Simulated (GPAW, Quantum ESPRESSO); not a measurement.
# Core-hole calculation of the Zn K edge in MnZn (Pm-3m), part 3 of 4

Aim: the Zn K edge of MnZn (Pm-3m) by two routes, a Lanczos recursion (XSpectra) and a sum over empty bands (GPAW), to see which features are robust.

Quantum ESPRESSO 7.5 and GPAW 26.7.0; core-hole supercells, plane-wave PAW LDA.

So far. Step 7 (Spectrum with XCH, Zn atom 1 (Quantum ESPRESSO)): The total-energy difference is 9676.25 eV. One term is added: -30.82 eV, since the hole is spin-paired here and a spin-polarised one costs that much less in the free atom (computed apart). The photon energy is then 9645.43 eV. The tabulated edge of the element is 9659 eV. The functional leaves an error in such absolute values: in the free atom LDA prices this hole 19.1 eV below PBE (computed apart), and PBE is itself good to a few eV.

## Step 8: Ground state of the crystal (GPAW)

Level of this step: plane-wave PAW DFT, LDA, self-consistent field (GPAW).

The second program starts from its own ground state, on the same cell and functional.

scf.py

```python
import numpy as np
from ase import Atoms
from ase.parallel import parprint, paropen
from gpaw import GPAW, PW, FermiDirac, Mixer, MixerDif, setup_paths
from gpaw.test import gen
setup_paths.insert(0, '.')
gen('Zn', name='nch1s', xcname='LDA', corehole=(1, 0, 0), write_xml=True)
from gpaw.mpi import world
world.barrier()

atoms = Atoms('ZnMn',
    cell=[[3.07, 0, 0],
     [0, 3.07, 0],
     [0, 0, 3.07]],
    scaled_positions=[[0.5, 0.5, 0.5],
     [0, 0, 0]],
    magmoms=[0.0, 4.0],
    pbc=True)
atoms.calc = calc = GPAW(legacy_gpaw=True, mode=PW(500), xc='LDA', setups={0: 'nch1s'},
    kpts={'size': (8, 8, 8), 'gamma': True}, occupations=FermiDirac(0.05),
    charge=0, mixer=MixerDif(0.05, 8, 50), maxiter=150,
    convergence={'density': 0.0001}, txt='scf.txt')
energy = atoms.get_potential_energy() + calc.get_reference_energy()
ef = calc.get_fermi_level()
out = dict(energy=energy, fermi=ef, forces=atoms.get_forces().tolist(), magmoms=atoms.get_magnetic_moments().tolist())
parprint(f'all-electron energy {energy:.4f} eV, Fermi level {ef:.4f} eV')
ev = np.array([[calc.get_eigenvalues(k, s) for k in range(len(calc.get_ibz_k_points()))] for s in range(calc.get_number_of_spins())])
out['homo'], out['lumo'], out['counts'] = ev[ev < ef].max(), ev[ev > ef].min(), sorted(set((ev < ef).sum((0, 2)).tolist()))
out['filled'] = (ev[:, 0] < ef).sum(1).tolist()
import json
with paropen('out.json', 'w') as f:
    json.dump(out, f)
```

Command:

```
OMP_NUM_THREADS=1 mpirun -n 4 gpaw python scf.py
```

Numbers of over 12 decimals in the logs are rounded to 6 here.

The log of the run:

```text
Input parameters:
  convergence: {density: 0.0001}
  kpts: {gamma: True,
         size: (8, 8, 8)}
  maxiter: 150
  mixer: {backend: pulay,
          beta: 0.05,
          method: difference,
          nmaxold: 8,
          weight: 50}
  mode: {ecut: 500.0,
         name: pw}
  occupations: {fixmagmom: False,
                name: fermi-dirac,
                width: 0.05}
  setups: {0: nch1s}

Initialize ...

[...]
*s    :     0.771506
4p(0) :    -0.045217     1.008310
*p    :     0.954783
3d(10):    -0.383140     0.154691
*d    :     0.616860
--------------------------------

Diagonalizing with gridspacing h=0.050

state   all-electron     PAW
-------------------------------
4s:      -0.228494    -0.228671
4p:      -0.045217    -0.045275
3d:      -0.383140    -0.383726
*f:                    0.072913
-------------------------------
all-electron energy -80255.5174 eV, Fermi level 6.7126 eV
[key lines of the parts left out:]
Converged after 24 iterations.
Dipole moment: (0.000000, -0.000000, -0.000000) |e|*Ang
Free energy:    -12.149018
Fermi level: 6.71262
```

The mesh shows no gap, so the system is treated as a metal and the core electron is put at the Fermi level (neutral cell).

Site moments (μB): -0.07, 3.00.

## Step 9: Spectrum without a core hole, Zn atom 1 (GPAW)

Without a hole the spectrum is the empty density of states of the right symmetry on the absorber, weighted by matrix elements. It needs only the small cell and serves as the baseline. The data set with a hole of occupation 0 only carries the core orbital.

xas.py

```python
import numpy as np
from ase import Atoms
from ase.parallel import parprint, paropen
from gpaw import GPAW, PW, FermiDirac, Mixer, MixerDif, setup_paths
from gpaw.test import gen
setup_paths.insert(0, '.')
gen('Zn', name='nch1s', xcname='LDA', corehole=(1, 0, 0), write_xml=True)
from gpaw.mpi import world
world.barrier()

atoms = Atoms('ZnMn',
    cell=[[3.07, 0, 0],
     [0, 3.07, 0],
     [0, 0, 3.07]],
    scaled_positions=[[0.5, 0.5, 0.5],
     [0, 0, 0]],
    magmoms=[0.0, 4.0],
    pbc=True)
atoms.calc = calc = GPAW(legacy_gpaw=True, mode=PW(500), xc='LDA', setups={0: 'nch1s'},
    kpts={'size': (11, 11, 11), 'gamma': True}, occupations=FermiDirac(0.1),
    charge=0, mixer=MixerDif(0.05, 8, 50), maxiter=150,
    convergence={'density': 0.0001}, txt='scf.txt')
energy = atoms.get_potential_energy() + calc.get_reference_energy()
ef = calc.get_fermi_level()
out = dict(energy=energy, fermi=ef, forces=atoms.get_forces().tolist(), magmoms=atoms.get_magnetic_moments().tolist())
parprint(f'all-electron energy {energy:.4f} eV, Fermi level {ef:.4f} eV')
ev = np.array([[calc.get_eigenvalues(k, s) for k in range(len(calc.get_ibz_k_points()))] for s in range(calc.get_number_of_spins())])
out['homo'], out['lumo'], out['counts'] = ev[ev < ef].max(), ev[ev > ef].min(), sorted(set((ev < ef).sum((0, 2)).tolist()))
out['filled'] = (ev[:, 0] < ef).sum(1).tolist()

from ase.units import Ha
from gpaw.xas import dipole_matrix_elements
nb = int(calc.get_number_of_electrons() / 2) + 26
top = nb
nscf = calc.fixed_density(kpts={'size': (10, 10, 10), 'gamma': True},
    convergence={'eigenstates': 1.0}, txt='nscf.txt')
nscf.diagonalize_full_hamiltonian(nbands=nb)
cell = atoms.cell.array
ops = [cell.T @ U.T @ np.linalg.inv(cell.T) for U in nscf.wfs.kd.symmetry.op_scc]
E = np.arange(-25, 34, 0.1)
fwhm = np.interp(E, [4, 25], [1.67, 3.5])
Y, X, zero, highest = 0, 0, 1e9, 1e9
for spin in range(nscf.get_number_of_spins()):
    wfs = nscf.wfs
    A = dipole_matrix_elements(wfs.setups[0])
    eps = np.zeros((wfs.kd.nibzkpts, nb))
    d = np.zeros((3, A.shape[1], wfs.kd.nibzkpts, nb), complex)
    for kpt in wfs.kpt_u:
        if kpt.s == spin and 0 in kpt.P_ani:
            eps[kpt.k] = kpt.eps_n * Ha
            d[:, :, kpt.k] = (kpt.weight * wfs.nspins / 2) ** 0.5 * np.inner(A, kpt.P_ani[0])
    world.sum(eps)
    world.sum(d)
    T = np.einsum('amkn,bmkn->abkn', d, d.conj()).real
    T = sum(np.einsum('ai,ijkn,bj->abkn', R, T, R) for R in ops) / len(ops)
    empty = eps > ef
    zero, highest = min(zero, eps[empty].min()), min(highest, eps[:, top - 1].min())
    lines = [(eps, T, empty)] if spin == 0 else lines + [(eps, T, empty)]
for eps, T, empty in lines:
    f = np.einsum('aakn->akn', T).reshape(3, -1)
    x = eps.ravel() - zero
    w = np.interp(x, E, fwhm) / 2.35482
    g = np.exp(-0.5 * ((E[:, None] - x) / w) ** 2) / (w * (2 * np.pi) ** 0.5)
    Y = Y + (f * empty.ravel()) @ g.T
    X = X + (f * ~empty.ravel()) @ g.T
out.update(E=E.round(2).tolist(), xas=Y.tolist(), xes=X.tolist(), zero=zero, valid=highest - zero, nk=len(eps), nb=nb)
for i in range(0, len(E), 10):
    parprint(f'{E[i]:7.2f}', *(f'{v:10.3e}' for v in Y[:, i]))
import json
with paropen('out.json', 'w') as f:
    json.dump(out, f)
```

Command:

```
OMP_NUM_THREADS=1 mpirun -n 4 gpaw python xas.py
```

The log of the run:

```text
Input parameters:
  convergence: {density: 0.0001}
  kpts: {gamma: True,
         size: (11, 11, 11)}
  maxiter: 150
  mixer: {backend: pulay,
          beta: 0.05,
          method: difference,
          nmaxold: 8,
          weight: 50}
  mode: {ecut: 500.0,
         name: pw}
  occupations: {fixmagmom: False,
                name: fermi-dirac,
                width: 0.1}
  setups: {0: nch1s}

Initialize ...

[...]
4s:      -0.228494    -0.228671
4p:      -0.045217    -0.045275
3d:      -0.383140    -0.383726
*f:                    0.072913
-------------------------------
all-electron energy -80255.5111 eV, Fermi level 6.7598 eV
 -25.00 3.058e-254 3.058e-254 3.058e-254
 -24.00 1.865e-244 1.865e-244 1.865e-244
 -23.00 7.340e-235 7.340e-235 7.340e-235
 -22.00 1.267e-218 1.267e-218 1.267e-218
[...]
32.00  3.642e-07  3.642e-07  3.642e-07
  33.00  3.497e-07  3.497e-07  3.497e-07
[key lines of the parts left out:]
Converged after 21 iterations.
Dipole moment: (0.000000, -0.000000, 0.000000) |e|*Ang
Free energy:    -12.161410
Fermi level: 6.75976
```

The Zn K spectrum, Zn atom 1, no core hole (energy from the lowest empty level; intensity scaled to a mean of 1 over the first 20 eV):

```
E (eV)  intensity
  -2.0       0.00
  -0.5       0.13
   1.0       0.42
   2.5       0.39
   4.0       0.54
   5.5       0.85
   7.0       1.24
   8.5       1.40
  10.0       1.37
  11.5       1.19
  13.0       1.07
  14.5       1.35
  16.0       1.26
  17.5       1.09
  19.0       0.94
  20.5       0.92
  22.0       0.94
  23.5       1.00
  25.0       1.03
  26.5       1.05
  28.0       1.14
  29.5       1.25
  31.0       1.25
```

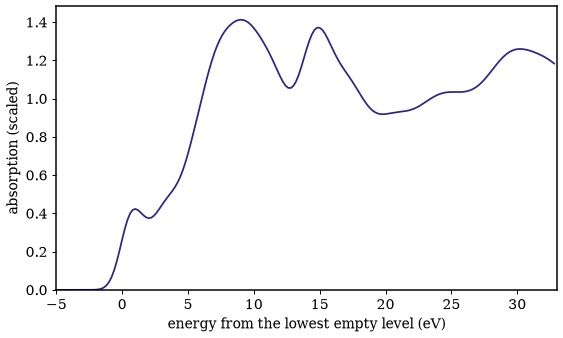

The Zn K edge, Zn atom 1, no core hole: main maxima at 1.0, 9.0 and 14.8 eV.

Main maxima below 30 eV (height): 1.0 eV (0.42), 9.0 eV (1.41) and 14.8 eV (1.37). 

The same matrix elements for filled bands give the Zn K emission of Zn atom 1 (ground-state approximation; energy from the lowest empty level, largest value 1):

```
E (eV)  emission
 -24.0      0.00
 -22.5      0.00
 -21.0      0.00
 -19.5      0.00
 -18.0      0.00
 -16.5      0.00
 -15.0      0.00
 -13.5      0.00
 -12.0      0.00
 -10.5      0.00
  -9.0      0.01
  -7.5      0.10
  -6.0      0.15
  -4.5      0.30
  -3.0      0.75
  -1.5      0.99
   0.0      0.38
   1.5      0.01
   3.0      0.00
```

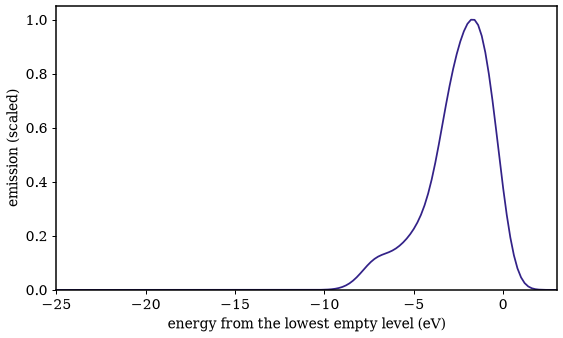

X-ray emission from the filled bands.

Emission maxima: -1.8 eV (1.00).

## Step 10: Supercell without a hole, the energy reference (GPAW)

Total energies of two programs can't be mixed, so the cell and mesh of GPAW's hole run get a reference energy of their own.

Edit scf.py of step 8 so:

```diff
@@ -10,12 +10,26 @@
 
-atoms = Atoms('ZnMn',
-    cell=[[3.07, 0, 0],
-     [0, 3.07, 0],
-     [0, 0, 3.07]],
-    scaled_positions=[[0.5, 0.5, 0.5],
-     [0, 0, 0]],
-    magmoms=[0.0, 4.0],
+atoms = Atoms('Zn8Mn8',
+    cell=[[6.14, 0, 0],
+     [0, 6.14, 0],
+     [0, 0, 6.14]],
+    scaled_positions=[[0.25, 0.25, 0.25],
+     [0.25, 0.25, 0.75],
+     [0.25, 0.75, 0.25],
+     [0.75, 0.25, 0.25],
+     [0.25, 0.75, 0.75],
+     [0.75, 0.25, 0.75],
+     [0.75, 0.75, 0.25],
+     [0.75, 0.75, 0.75],
+     [0, 0, 0],
+     [0, 0, 0.5],
+     [0, 0.5, 0],
+     [0.5, 0, 0],
+     [0, 0.5, 0.5],
+     [0.5, 0, 0.5],
+     [0.5, 0.5, 0],
+     [0.5, 0.5, 0.5]],
+    magmoms=[0.0, 0.0, 0.0, 0.0, 0.0, 0.0, 0.0, 0.0, 4.0, 4.0, 4.0, 4.0, 4.0, 4.0, 4.0, 4.0],
     pbc=True)
 atoms.calc = calc = GPAW(legacy_gpaw=True, mode=PW(500), xc='LDA', setups={0: 'nch1s'},
-    kpts={'size': (8, 8, 8), 'gamma': True}, occupations=FermiDirac(0.05),
+    kpts={'size': (4, 4, 4), 'gamma': True}, occupations=FermiDirac(0.1),
     charge=0, mixer=MixerDif(0.05, 8, 50), maxiter=150,
```

Command:

```
OMP_NUM_THREADS=1 mpirun -n 4 gpaw python scf.py
```

The log of the run:

```text
Input parameters:
  convergence: {density: 0.0001}
  kpts: {gamma: True,
         size: (4, 4, 4)}
  maxiter: 150
  mixer: {backend: pulay,
          beta: 0.05,
          method: difference,
          nmaxold: 8,
          weight: 50}
  mode: {ecut: 500.0,
         name: pw}
  occupations: {fixmagmom: False,
                name: fermi-dirac,
                width: 0.1}
  setups: {0: nch1s}

Initialize ...

[...]
*s    :     0.771506
4p(0) :    -0.045217     1.008310
*p    :     0.954783
3d(10):    -0.383140     0.154691
*d    :     0.616860
--------------------------------

Diagonalizing with gridspacing h=0.050

state   all-electron     PAW
-------------------------------
4s:      -0.228494    -0.228671
4p:      -0.045217    -0.045275
3d:      -0.383140    -0.383726
*f:                    0.072913
-------------------------------
all-electron energy -642044.1320 eV, Fermi level 6.7491 eV
[key lines of the parts left out:]
Converged after 18 iterations.
Dipole moment: (-0.000004, -0.000004, -0.000004) |e|*Ang
Free energy:    -97.321475
Fermi level: 6.74911
```

Reference energy: -642044.132 eV with the cores included.

(Part 3 of 4 ends here.)

[Banner, clock and machine lines of the logs are left out without a mark of their own.]

[Logs are printed without paths, hosts, clocks, repeated set-up lines and the standing remarks that a program may print on its own settings, such as how far it seeks lower states.]

[Hosts, paths, dates, database ids (printed as entryN), source tags and the programs' standing remarks are cut or masked in the printed files.]

[Lists of maxima count a maximum above −3 eV only where it reaches 4 % of the highest in the window and stands out from its surroundings by 2 % of it (1.5 % where it reaches 55 %); shoulders and weaker maxima are passed over, and of the rest the first, up to two pre-edge ones and the few strongest are named.]
